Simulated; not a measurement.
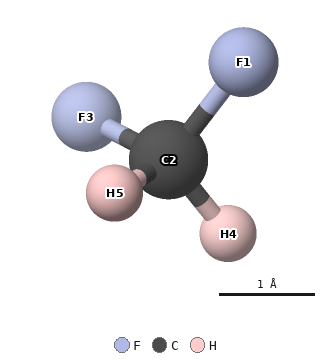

Figure 1. The input geometry (ball-and-stick view, seen at a tilt; atoms are numbered from 1 in the order of the input). Bond lengths as drawn: C–F 1.35 Å and C–H 1.09 Å.

**Geometry relaxation of CH2F2**

- system: CH2F2
- method: wB97X-V/def2-TZVP, RKS

The geometry comes from this level: PBE0-D4/def2-TZVP. Figures and captions count atoms from 1; the log counts them from 0 in places.

Input
```yaml
crystal:
  periodic: [false, false, false]
  atoms:
    - {symbol: F, position_ang: [-1.073300, 0.191200, 0.698300]}
    - {symbol: C, position_ang: [0.010100, -0.016900, -0.082300]}
    - {symbol: F, position_ang: [1.090500, -0.179200, 0.713200]}
    - {symbol: H, position_ang: [-0.142700, -0.932900, -0.659500]}
    - {symbol: H, position_ang: [0.165300, 0.864200, -0.711100]}
basis:
  gaussian:
    orbitals: def2-TZVP
hamiltonian:
  xc: {name: wB97X-V}
relax:
  f_tol: 0.002
output: {orbitals: {seedname: orbitals}}
```

Launch command:
```bash
dft run input.yaml --threads 1 --pin off --max-ram 3480MiB --events-out events.jsonl --progress --plain --runs-dir runs
```

What the program printed
```
The last accepted step is kept in runs//last_step.txt (removed where the run ends without a failure and the disk answers)
Functional definition: wB97X-V
  name "wB97X-V"
  parameter omega = 0.3/bohr
  parameter cx = 0.167
  parameter cx1 = 0.603
  parameter cx2 = 1.194
  parameter css0 = 0.556
  parameter css1 = -0.257
  parameter cos0 = 1.219
  parameter cos1 = -1.850
  parameter b = 6.0
  parameter c = 0.01
  exchange = spin_sum(e_x_unif_sr(omega)*poly(b97_u_x, 1 - cx, cx1, cx2)) + cx*exact_x_sr(omega) + exact_x_lr(omega)
  correlation = spin_sum(e_c_pw_same_spin*poly(b97_u_same, css0, css1))
      + integral(e_c_pw_opposite_spin*poly(b97_u_opposite, cos0, cos1)) + vv10(b, c)
580 factors; their error is unknown
147 factors; integrals over basis functions are off by at most 7.5e-7 eV
mean field evaluation 1: about -6502.6222 eV, gradient 3.0e1 eV
mean field evaluation 2: about -6502.7520 eV, gradient 3.1e1 eV
mean field evaluation 4: about -6503.8544 eV, gradient 4.4e-1 eV
mean field evaluation 8: about -6503.8665 eV, gradient 3.2e-1 eV
mean field evaluation 16: about -6503.8666 eV, gradient 2.7e-5 eV
mean field -6503.86660368 eV, -239.0126892062 hartree, gradient 2.7e-5 eV, S^2 0.000000; 0 other end points of the search recorded, 0 dependent functions left out
the calculation of the forces begins
reference -6503.86660255 eV, -239.0126891647 hartree; 13, 13 occupied and 92, 92 virtual orbitals, 580 factors
relax step   1: F+E_penalty+E_count = -6503.86660368 eV  Δ(F+E_penalty+E_count) = +0.000e0 eV  max|allowed force component| = 3.426e-1 eV/Å  Δτ_max = 0.0000 Å  (26 SCF iters, accepted)
these checks for a lower state are left out or cut short: starts, cluster_reference, orbital_swaps, neighbouring_geometries, increment
580 factors; their error is unknown
147 factors; integrals over basis functions are off by at most 7.5e-7 eV
mean field -6503.86841979 eV, -239.0127559468 hartree, gradient 2.6e-5 eV, S^2 0.000000; 0 other end points of the search recorded, 0 dependent functions left out
the calculation of the forces begins
reference -6503.86841866 eV, -239.0127559053 hartree; 13, 13 occupied and 92, 92 virtual orbitals, 580 factors
relax step   2: F+E_penalty+E_count = -6503.86841979 eV  Δ(F+E_penalty+E_count) = -1.816e-3 eV  max|allowed force component| = 1.703e-1 eV/Å  Δτ_max = 0.0031 Å  (30 SCF iters, accepted)
these checks for a lower state are left out or cut short: starts, cluster_reference, orbital_swaps, neighbouring_geometries, increment
580 factors; their error is unknown
147 factors; integrals over basis functions are off by at most 7.6e-7 eV
mean field -6503.86884970 eV, -239.0127717457 hartree, gradient 2.7e-5 eV, S^2 0.000000; 0 other end points of the search recorded, 0 dependent functions left out
the calculation of the forces begins
reference -6503.86884857 eV, -239.0127717043 hartree; 13, 13 occupied and 92, 92 virtual orbitals, 580 factors
relax step   3: F+E_penalty+E_count = -6503.86884970 eV  Δ(F+E_penalty+E_count) = -4.299e-4 eV  max|allowed force component| = 1.588e-2 eV/Å  Δτ_max = 0.0020 Å  (30 SCF iters, accepted)
these checks for a lower state are left out or cut short: starts, cluster_reference, orbital_swaps, neighbouring_geometries, increment
580 factors; their error is unknown
147 factors; integrals over basis functions are off by at most 7.6e-7 eV
mean field evaluation 32: about -6503.8572 eV, gradient 9.5e-5 eV
mean field -6503.86885440 eV, -239.0127719187 hartree, gradient 2.7e-5 eV, S^2 0.000000; 0 other end points of the search recorded, 0 dependent functions left out
the calculation of the forces begins
reference -6503.86885328 eV, -239.0127718772 hartree; 13, 13 occupied and 92, 92 virtual orbitals, 580 factors
relax step   4: F+E_penalty+E_count = -6503.86885440 eV  Δ(F+E_penalty+E_count) = -4.706e-6 eV  max|allowed force component| = 5.346e-3 eV/Å  Δτ_max = 0.0004 Å  (30 SCF iters, accepted)
these checks for a lower state are left out or cut short: starts, cluster_reference, orbital_swaps, neighbouring_geometries, increment
580 factors; their error is unknown
147 factors; integrals over basis functions are off by at most 7.6e-7 eV
mean field -6503.86885544 eV, -239.0127719570 hartree, gradient 2.7e-5 eV, S^2 0.000000; 0 other end points of the search recorded, 0 dependent functions left out
the calculation of the forces begins
reference -6503.86885432 eV, -239.0127719155 hartree; 13, 13 occupied and 92, 92 virtual orbitals, 580 factors
relax step   5: F+E_penalty+E_count = -6503.86885544 eV  Δ(F+E_penalty+E_count) = -1.042e-6 eV  max|allowed force component| = 4.068e-4 eV/Å  Δτ_max = 0.0001 Å  (30 SCF iters, accepted)
580 factors; their error is unknown
147 factors; integrals over basis functions are off by at most 7.6e-7 eV
mean field evaluation 64: about -6503.8689 eV, gradient 2.1e-4 eV
```

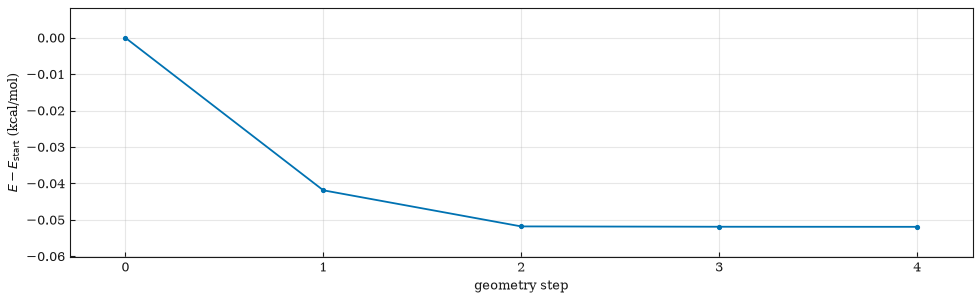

Figure 2. Progress of the relaxation, step by step (the first geometry is step 0 here and step 1 in the log). The largest moves after the best rigid fit, 0.005 Å, are those of F1 and F3. By element the largest moves are F 0.005 Å, C 0.004 Å, H 0.003 Å. Among the contacts that change: C2–F3 1.351 → 1.359 Å. After 4 geometry steps the energy has fallen by 0.05 kcal/mol. Largest force component: 0.34 eV/Å at the start, 0.00041 eV/Å at the end. (Atoms are counted from 1 in the order of the input.)

```
mean field -6503.86885544 eV, -239.0127719570 hartree, gradient 2.7e-5 eV, S^2 0.000000; 1 other end points of the search recorded, 0 dependent functions left out
the calculation of the forces begins
reference -6503.86885432 eV, -239.0127719155 hartree; 13, 13 occupied and 92, 92 virtual orbitals, 580 factors
Total energy: -6503.86885432 eV, -239.0127719155 hartree
Atom 0 at    -1.077698     0.192031     0.700722 Å, force    -0.000118     0.000032    -0.000147 eV/Å
Atom 1 at     0.010130    -0.016974    -0.085976 Å, force    -0.000017    -0.000084     0.000407 eV/Å
Atom 2 at     1.094897    -0.179882     0.715702 Å, force     0.000125    -0.000009    -0.000144 eV/Å
Atom 3 at    -0.143117    -0.935315    -0.660073 Å, force    -0.000015    -0.000083    -0.000047 eV/Å
Atom 4 at     0.165688     0.866540    -0.711775 Å, force     0.000025     0.000145    -0.000069 eV/Å
Dipole moment:     0.000773    -0.011636    -0.400964 e Å
```

Trajectory as extended XYZ (Å, eV, eV/Å), 5 frames, from step=1 to step=5
```
5
Properties=species:S:1:pos:R:3:forces:R:3 step=1 energy=-6503.86660
F    -1.0733    0.1912    0.6983   -0.2407   0.0464   0.1843
C     0.0101   -0.0169   -0.0823    0.0018  -0.0064  -0.3426
F     1.0905   -0.1792    0.7132    0.2398  -0.0360   0.1878
H    -0.1427   -0.9329   -0.6595   -0.0061  -0.0354  -0.0146
H     0.1653    0.8642   -0.7111    0.0052   0.0314  -0.0148
5
Properties=species:S:1:pos:R:3:forces:R:3 step=2 energy=-6503.86842
F    -1.0757    0.1917    0.7002   -0.1018   0.0196   0.0756
C     0.0101   -0.0169   -0.0839    0.0008  -0.0040  -0.1703
F     1.0929   -0.1796    0.7151    0.1013  -0.0152   0.0769
H    -0.1429   -0.9341   -0.6605   -0.0013  -0.0068   0.0088
H     0.1655    0.8653   -0.7122    0.0010   0.0064   0.0090
5
Properties=species:S:1:pos:R:3:forces:R:3 step=3 energy=-6503.86885
F    -1.0775    0.1920    0.7010   -0.0040   0.0007  -0.0004
C     0.0101   -0.0170   -0.0857    0.0000  -0.0007  -0.0159
F     1.0947   -0.1798    0.7160    0.0040  -0.0007  -0.0003
H    -0.1431   -0.9353   -0.6605    0.0009   0.0054   0.0082
H     0.1657    0.8665   -0.7122   -0.0009  -0.0047   0.0084
5
Properties=species:S:1:pos:R:3:forces:R:3 step=4 energy=-6503.86885
F    -1.0778    0.1921    0.7008    0.0053  -0.0010  -0.0034
C     0.0101   -0.0170   -0.0860    0.0000   0.0003   0.0038
F     1.0950   -0.1799    0.7158   -0.0053   0.0008  -0.0035
H    -0.1431   -0.9353   -0.6602    0.0000  -0.0001   0.0015
H     0.1657    0.8665   -0.7119    0.0000   0.0001   0.0016
5
Properties=species:S:1:pos:R:3:forces:R:3 step=5 energy=-6503.86885
F    -1.0777    0.1920    0.7007   -0.0001   0.0000  -0.0001
C     0.0101   -0.0170   -0.0860    0.0000  -0.0001   0.0004
F     1.0949   -0.1799    0.7157    0.0001   0.0000  -0.0001
H    -0.1431   -0.9353   -0.6601    0.0000  -0.0001   0.0000
H     0.1657    0.8665   -0.7118    0.0000   0.0001  -0.0001
```

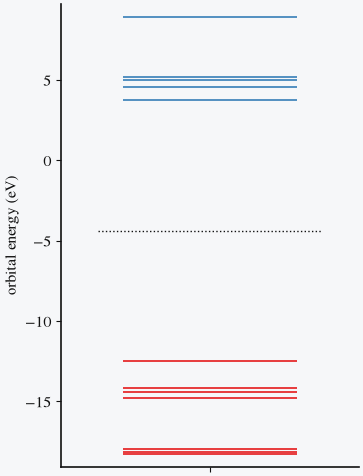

Figure 3. Orbital energies near the frontier; the dotted line parts filled from empty levels, and levels within 0.02 eV of each other stand side by side. Highest filled −12.47 eV, lowest empty 3.73 eV, 16.20 eV apart.

Results in brief

| quantity | value |
| --- | --- |
| outcome | converged |
| total energy | −239.012772 hartree |
| basis functions | 105 |
| largest force | 0.000 eV/Å |
| SCF solution under orbital rotations | stable |
| HOMO | −12.47 eV |
| LUMO | 3.73 eV |
| dipole moment | 1.93 D |
| hardware | 1 thread of Arm Neoverse V2, 24 GiB of memory available, shared host |
| wall time | 29 s |
| peak memory | 0.17 GiB |
